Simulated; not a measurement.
# Calculations on BH3OClF

**1. Relaxation**

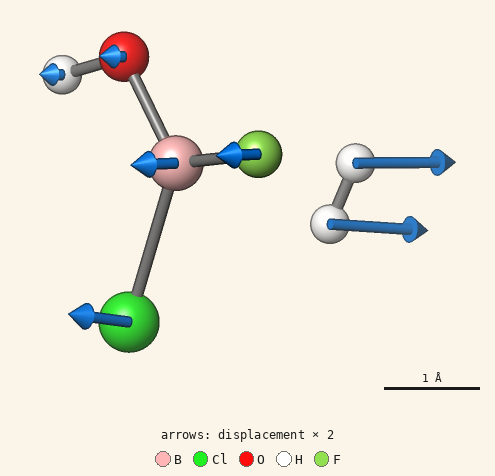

This is a relaxation of BH3OClF. The starting structure is drawn; blue arrows show the displacements, 2 times their true length. The two geometries are superimposed by the best rigid fit.

A ball-and-stick model, seen from a free direction.

The run was meant to prepare an end point of a later path (reaction) calculation, from a guessed geometry; whether the relaxed structure still is that end point isn't judged here.

Theory: RKS PBE/6-31G*. Set-up: no spin polarisation; force threshold 0.03 eV/Å; at most 50 steps.

**Atoms of which element are displaced furthest, and by how much?**

Hydrogen: up to 0.65 Å, against 0.41 Å for chlorine.

**What happened in the run?**

The energy falls by 18.7 kJ/mol in 7 geometry steps. The largest force component goes from 1.4 to 0.025 eV/Å. The largest move after the best rigid fit is that of an H atom, 0.65 Å. Largest moves by element: H 0.65 Å, Cl 0.41 Å, B 0.29 Å, F 0.28 Å, O 0.16 Å. Among the contacts that change: B–Cl 1.834 → 1.784 Å, H–H 0.712 → 0.751 Å, B–O 1.352 → 1.356 Å.

Limits of the set-up: the start holds two separate molecules, 2.4 Å apart at their closest, whose relative position is a soft coordinate and is computed without a dispersion correction.

**2. Relaxation**

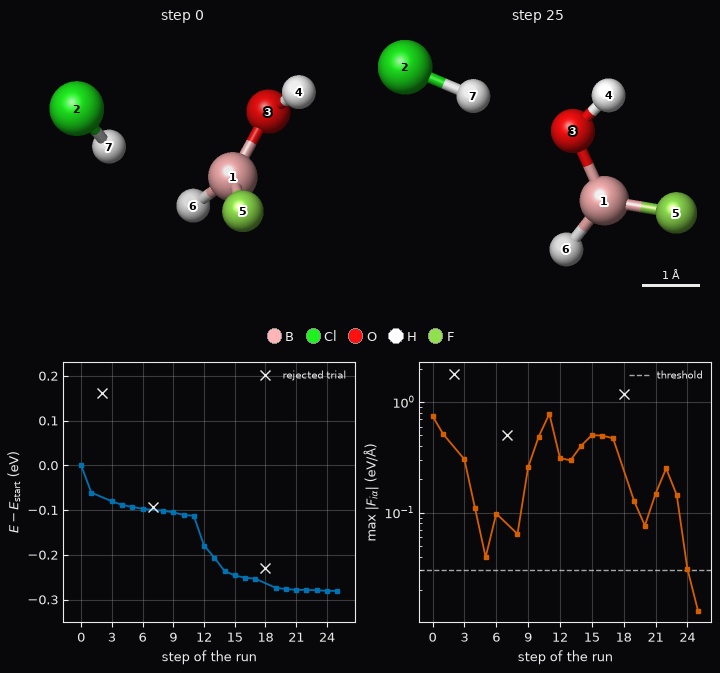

First and last geometry of a relaxation of BH3OClF, with the history of the run. A ball-and-stick model, seen face on.

The run was meant to prepare an end point of a later path (reaction) calculation, from a guessed geometry; whether the relaxed structure still is that end point isn't judged here.

Level of theory: RKS PBE/6-31G*. Set-up: no spin polarisation; force threshold 0.03 eV/Å; at most 50 steps.

What do the curves and the structures tell?

It converged. The largest move after the best rigid fit is that of F5, 1.63 Å. By element the largest moves are F 1.63 Å, O 1.10 Å, Cl 1.09 Å, H 1.01 Å, B 0.51 Å. Among the contacts that change: Cl2–H7 1.339 → 1.314 Å, B1–O3 1.357 → 1.370 Å. Among the angles between lasting bonds that change: O3–B1–F5 122.6° → 119.6°. The energy falls by 0.281 eV in 22 accepted moves (25 points after the start). Largest force component: 0.75 eV/Å at the start, 0.013 eV/Å at the end. The line search rejected the trial steps at points 2, 7, 18 of the run, counted from 0. The run took 43 s on 1 thread of Arm Neoverse V2, with other jobs on the host, peak memory 0.15 GiB.

| step | E − E(0), eV | largest force component, eV/Å | note |
| --- | --- | --- | --- |
| 0 | 0.0000 | 0.7456 |  |
| 1 | -0.0609 | 0.5129 |  |
| 2 | 0.1610 | 1.8073 | rejected |
| 3 | -0.0803 | 0.3028 |  |
| 4 | -0.0884 | 0.1095 |  |
| 5 | -0.0930 | 0.0395 |  |
| 6 | -0.0971 | 0.0979 |  |
| 7 | -0.0940 | 0.4993 | rejected |
| 8 | -0.1012 | 0.0641 |  |
| 9 | -0.1052 | 0.2567 |  |
| 10 | -0.1106 | 0.4867 |  |
| 11 | -0.1127 | 0.7815 |  |
| 12 | -0.1793 | 0.3105 |  |
| 13 | -0.2060 | 0.2973 |  |
| 14 | -0.2362 | 0.4028 |  |
| 15 | -0.2461 | 0.5013 |  |
| 16 | -0.2511 | 0.4970 |  |
| 17 | -0.2533 | 0.4703 |  |
| 18 | -0.2301 | 1.1877 | rejected |
| 19 | -0.2738 | 0.1261 |  |
| 20 | -0.2766 | 0.0763 |  |
| 21 | -0.2782 | 0.1478 |  |
| 22 | -0.2784 | 0.2510 |  |
| 23 | -0.2792 | 0.1442 |  |
| 24 | -0.2804 | 0.0311 |  |
| 25 | -0.2805 | 0.0130 |  |

**3. Path**

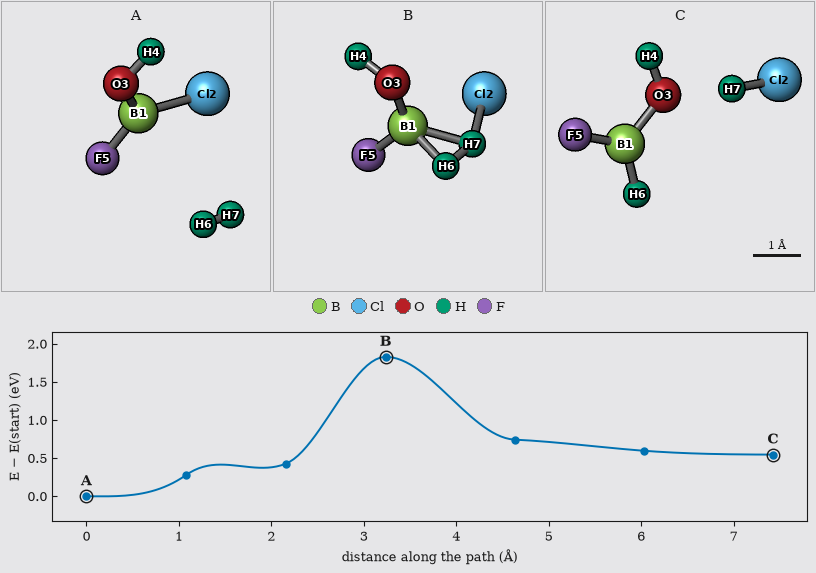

NEB run on BH$_{3}$OClF, made up at the start of BHOClF and H₂. Images are numbered from 0 (start) to 6 (end). Frames A to C are images 0, 3, 6. A ball-and-stick model, seen from a free direction.

These are results of RKS PBE/6-31G* in the program, not measurements. Settings: 5 movable images; climbing image; force threshold 0.05 eV/Å; iteration limit 60; starting path through a guess of the saddle point.

What happens along the path, and what is the barrier?

Breaking: B1–Cl2 (1.78 → 2.19 at the top → 4.25 Å), H6–H7 (0.75 → 0.99 at the top → 3.22 Å). Forming: B1–H6 (3.34 → 1.34 at the top → 1.20 Å), Cl2–H7 (3.53 → 1.65 at the top → 1.31 Å). Forward barrier 1.83 eV, backward barrier 1.28 eV, with image 3 at the top; the reaction energy is +0.55 eV. The band is converged. At the top, the vibrational analysis gives one imaginary mode (825i cm⁻¹), as a transition state must have.

Limits of the set-up: the start holds two separate molecules, 3.3 Å apart at their closest, whose relative position is a soft coordinate and is computed without a dispersion correction.

Cost: 2.8 min on 1 thread of Arm Neoverse V2 (shared host), peak memory 0.12 GiB.
